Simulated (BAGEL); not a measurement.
# GaBrF2 (SMILES [F][Ga]([F])[Br]) at HF/6-31G(d) (density fitting with qzvpp-jkfit, spherical functions)

Aim: the vertical singlet–triplet gap of GaBrF2 at HF/6-31G* (density fitting with qzvpp-jkfit, spherical functions), from 2 runs. 

Program for the calculation: BAGEL 1.2.2.

### Step 1. The system as given

The species is GaBrF2 (4 atoms), meant as a singlet with charge 0. SMILES: `[F][Ga]([F])[Br]`. The shape is that of a PBE0-D4/def2-TZVP optimisation.

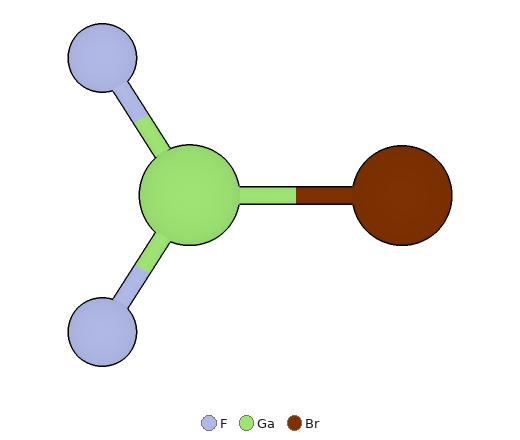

The structure, seen from a chosen angle (fluorine light blue, gallium green, bromine brown).

### Step 2. The energy at HF/6-31G(d) (density fitting with qzvpp-jkfit, spherical functions)

The input, input.json:

```json
{ "bagel" : [

{
  "title" : "molecule",
  "basis" : "6-31gs.json",
  "df_basis" : "qzvpp-jkfit",
  "angstrom" : true,
  "geometry" : [
    { "atom" : "F", "xyz" : [      -0.791100,      -0.453200,       1.527800 ] },
    { "atom" : "Ga", "xyz" : [       0.056900,      -0.066300,       0.069400 ] },
    { "atom" : "F", "xyz" : [       1.694200,      -0.619800,      -0.023200 ] },
    { "atom" : "Br", "xyz" : [      -0.904500,       1.079000,      -1.594200 ] }
  ]
},

{ "title" : "hf" },

{ "title" : "print", "file" : "orbitals.molden", "orbitals" : true }

]}
```

The basis set 6-31G* is read from a file made from the Basis Set Exchange's data (not shown).

The run is started by

```
$ BAGEL_NUM_THREADS=1 BAGEL input.json > input.out
```

What it wrote:

```text
* using 1 threads per process

  ===============================================================
  ===============================================================

  *** Geometry ***

  { "atom" : "F", "xyz" : [     -1.494962,     -0.856424,      2.887124 ] },
  { "atom" : "Ga", "xyz" : [      0.107525,     -0.125289,      0.131147 ] },
  { "atom" : "F", "xyz" : [      3.201574,     -1.171252,     -0.043842 ] },
  { "atom" : "Br", "xyz" : [     -1.709257,      2.039014,     -3.012601 ] },

  Number of auxiliary basis functions:      686

  Since a DF basis is specified, we compute 2- and 3-index integrals:
    o Being stored without compression. Storage requirement is 0.046 GB

  Number of basis functions:       92
  Number of electrons      :       84

    * METHOD: MOLECULE                             0.60

  *** RHF ***

  === Nuclear Repulsion ===
   537.7013452244

      * DIIS with orbital gradients will be used.

  === RHF iteration (6-31gs.json) ===
      0      -4693.82115722          0.02005144           0.21
      1      -4693.96215555          0.01462852           0.20
      2      -4694.08515096          0.00075796           0.20
      3      -4694.08570294          0.00031169           0.20
      4      -4694.08577587          0.00006712           0.20
      5      -4694.08578126          0.00001844           0.20
      6      -4694.08578189          0.00000823           0.20
      7      -4694.08578202          0.00000275           0.20
      8      -4694.08578204          0.00000086           0.20
      9      -4694.08578204          0.00000036           0.20
     10      -4694.08578204          0.00000017           0.20
     11      -4694.08578204          0.00000005           0.20
     12      -4694.08578204          0.00000002           0.20
     13      -4694.08578204          0.00000001           0.20
    * SCF iteration converged.

    * Permanent dipole moment:
           (    0.219867,    -0.262048,     0.380470) a.u.

    * METHOD: HF                                   3.26

    * METHOD: PRINT                                0.02

  ===============================================================
```

Run time: 4.2 s. Hardware: 1 thread of Arm Neoverse V1, shared host; peak memory 0.2 GiB.

### Step 3. The triplet

The input, job.json:

```json
{ "bagel": [

{
  "title": "molecule",
  "basis": "6-31gs.json",
  "df_basis": "qzvpp-jkfit",
  "angstrom": "true",
  "geometry": [
    { "atom": "F", "xyz": [      -0.791100,      -0.453200,       1.527800 ] },
    { "atom": "Ga", "xyz": [       0.056900,      -0.066300,       0.069400 ] },
    { "atom": "F", "xyz": [       1.694200,      -0.619800,      -0.023200 ] },
    { "atom": "Br", "xyz": [      -0.904500,       1.079000,      -1.594200 ] }
  ]
},

{ "title": "uhf", "nopen": 2 },

{ "title": "print", "file": "orbitals.molden", "orbitals": "true" }

]}
```

The basis set 6-31G* is read from a file made from the Basis Set Exchange's data (not shown).

The run is started by

```
$ BAGEL_NUM_THREADS=1 BAGEL job.json > job.out
```

What it wrote:

```text
* using 1 threads per process

  ===============================================================
  ===============================================================

  *** Geometry ***

  { "atom" : "F", "xyz" : [     -1.494962,     -0.856424,      2.887124 ] },
  { "atom" : "Ga", "xyz" : [      0.107525,     -0.125289,      0.131147 ] },
  { "atom" : "F", "xyz" : [      3.201574,     -1.171252,     -0.043842 ] },
  { "atom" : "Br", "xyz" : [     -1.709257,      2.039014,     -3.012601 ] },

  Number of auxiliary basis functions:      686

  Since a DF basis is specified, we compute 2- and 3-index integrals:
    o Being stored without compression. Storage requirement is 0.046 GB

  Number of basis functions:       92
  Number of electrons      :       84

    * METHOD: MOLECULE                             0.60

  *** Open-shell HF ***

  === Nuclear Repulsion ===
   537.7013452244

      * DIIS with orbital gradients will be used.

  === UHF iteration (6-31gs.json) ===
      0      -4693.55863246          0.03958005           0.41
      1      -4693.71034425          0.03168592           0.40
      2      -4693.79459277          0.02180001           0.40
      3      -4693.86903330          0.00100612           0.40
      4      -4693.86959255          0.00054245           0.41
      5      -4693.86977217          0.00014342           0.41
      6      -4693.86980960          0.00004917           0.41
      7      -4693.86981487          0.00001439           0.40
      8      -4693.86981530          0.00000383           0.40
      9      -4693.86981534          0.00000165           0.41
     10      -4693.86981535          0.00000082           0.41
     11      -4693.86981535          0.00000037           0.41
     12      -4693.86981535          0.00000020           0.41
     13      -4693.86981535          0.00000011           0.40
     14      -4693.86981535          0.00000009           0.41
     15      -4693.86981535          0.00000007           0.41
     16      -4693.86981535          0.00000006           0.41
     17      -4693.86981535          0.00000005           0.41
     18      -4693.86981535          0.00000002           0.41
     19      -4693.86981535          0.00000001           0.41
     20      -4693.86981535          0.00000001           0.41
    * SCF iteration converged.

    * S^2 (UHF) is 2.0114

    * Permanent dipole moment:
           (    1.042780,    -1.241597,     1.804394) a.u.

    * METHOD: UHF                                  8.97

    * METHOD: PRINT                                0.02

  ===============================================================
```

Wall time 9.9 s (1 thread of Arm Neoverse V1, shared host); peak memory 0.2 GiB.

### Step 4. Summary of results

At HF/6-31G* (density fitting with qzvpp-jkfit, spherical functions):

```
                                        quantity           value
                           singlet: total energy  -4694.08578 Eh
                          singlet: dipole moment          1.30 D
                            singlet: HOMO energy       -12.44 eV
                            singlet: LUMO energy         1.14 eV
                          singlet: HOMO–LUMO gap        13.58 eV
                           triplet: total energy  -4693.86982 Eh
                          triplet: dipole moment          6.17 D
                                   triplet: ⟨S²⟩           2.011
vertical energy of the triplet above the singlet        5.877 eV
```

**Reading.** At this shape the triplet lies 5.88 eV (136 kcal/mol) above the singlet.
